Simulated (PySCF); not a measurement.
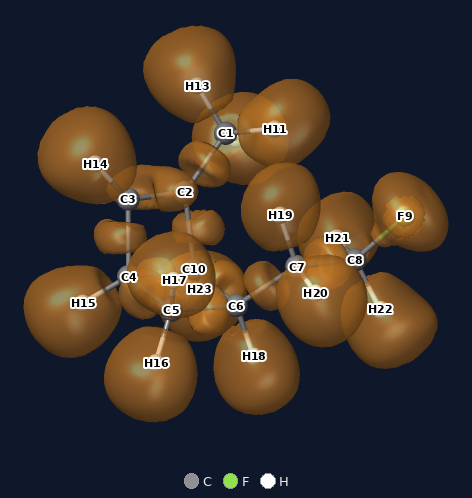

C$_{9}$H$_{13}$F. Isosurface of the electron localisation function at 0.75 (orange), seen at a tilt. Only the valence region is drawn (cores and ρ < 0.01 e/Å³ removed).

Geometry: GFN2-xTB.

Level of theory: PBE0/pcSseg-1, SCF density, gas phase, non-relativistic in PySCF.

```xyz
23

C    -1.7111   -0.6101    1.6058
C    -1.3767    0.2705    0.4595
C    -1.9737    0.5829   -0.6935
C    -0.8833    1.5134   -1.1399
C     0.2509    0.8135   -1.9208
C     0.9783    0.5062   -0.5998
C     1.2745   -0.9587   -0.3211
C     1.8788   -1.1417    1.0634
F     1.9668   -2.4788    1.3772
C    -0.1831    1.1594    0.1983
H    -1.0802   -1.4990    1.6195
H    -1.5611   -0.0804    2.5463
H    -2.7495   -0.9277    1.5404
H    -2.8749    0.2598   -1.1822
H    -1.1410    2.5266   -1.4305
H     0.8003    1.4732   -2.5879
H    -0.0718   -0.0657   -2.4752
H     1.8945    1.0916   -0.4946
H     0.3525   -1.5388   -0.3870
H     1.9672   -1.3445   -1.0725
H     1.2545   -0.6795    1.8341
H     2.8955   -0.7398    1.1199
H     0.0879    1.8946    0.9509
```

### Where are the electrons localised?

The ELF exceeds this value in ten regions between bonded C–C atoms (shared pairs), 13 regions around hydrogen nuclei and one region on F in which the atom's valence shell and bonds are merged. Along the contacts the grid gives the following. C–C (1.34 Å): the ELF peaks at about 0.90 between the atoms; a multiple bond. C–F (1.38 Å): the ELF peaks at about 0.85 between the atoms, as expected for a shared but strongly polarised pair.

The PBE0/pcSseg-1 NMR shielding run behind this (23 atoms in its input) took 1.8 min of wall time on one thread of Arm Neoverse N1, with a peak memory of 1.1 GiB. The host was shared with other jobs.
